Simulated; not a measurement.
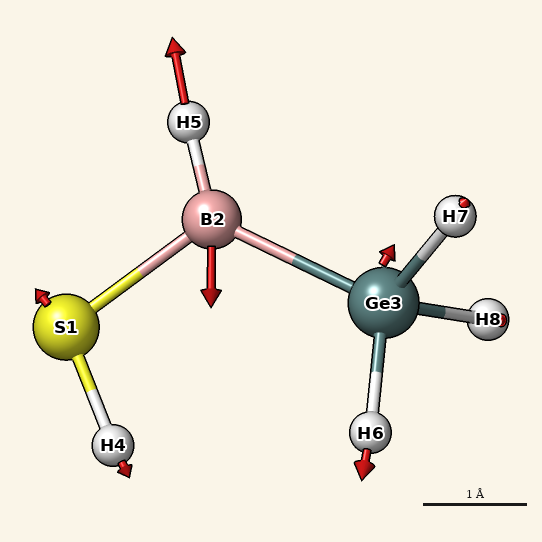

Arrows show the forces on the atoms, 0.1 Å of arrow for 1 eV/Å; forces under a tenth of the largest aren't drawn. Level of theory: RHF-CCSD(T) (frozen core)/def2-TZVPP.

> On which atom is the force largest, and how large is it?

On H5: 6.90 eV/Å.

> Which bond do the forces act along most?

B2–H5, now 1.011 Å: the forces push its atoms apart, so a first step downhill lengthens it.

List the force components in the frame of the picture (x right, y up, z towards the viewer), in eV/Å.

```tsv
atom	Fx	Fy	Fz
S1	−1.29	1.60	−0.62
B2	−0.05	−6.11	1.19
Ge3	1.22	2.06	−0.47
H4	0.83	−1.61	0.55
H5	−1.26	6.57	−1.72
H6	−0.57	−3.09	1.37
H7	0.43	0.64	0.79
H8	0.69	−0.04	−1.07
```

The CCSD(T)/def2-TZVPP run behind this (8 atoms in its input) took 4 min of wall time on 4 threads (processor not recorded). The program was a development build.
